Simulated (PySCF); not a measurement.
## Electronic structure of InH (charge −1, doublet) in real space

```xyz
2

In    0.0000    0.0000   -0.0166
H     0.0000    0.0000    1.8914
```

Core potentials replace the inner electrons of In.

All numbers below come from PBE0/def2-SVPD, non-relativistic Hamiltonian with scalar-relativistic core potentials where named, at a bond length of 1.908 Å in PySCF.

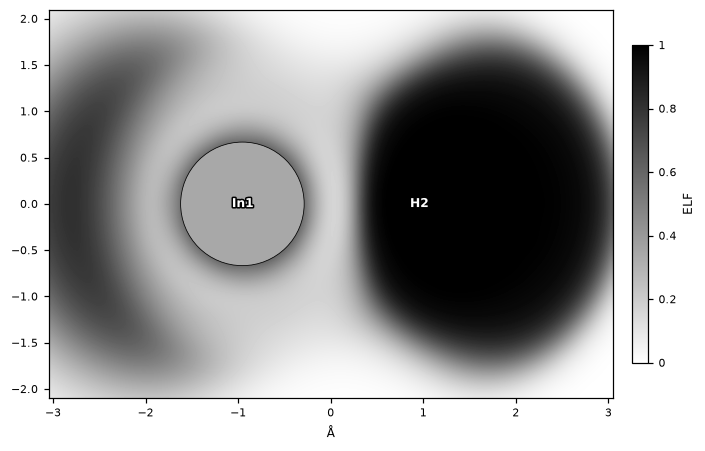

Figure 1. Electron localisation function on a plane that holds the molecular axis. Grey discs cover the atomic cores.

Describe what can be read from this map.

- The section cuts through In and H sites.
- In–H (1.91 Å): the ELF climbs to about 1 towards the hydrogen.

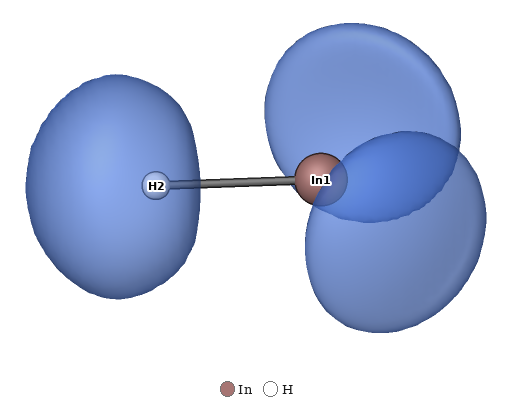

Figure 2. Isosurface of the electron localisation function at 0.9 (blue), seen from one side. Core shells and regions of very low density are left out.

Describe the localisation domains.

The ELF exceeds this value in one region around a hydrogen nucleus and two lobes on In, pointing away from the bonds (non-bonding electrons).
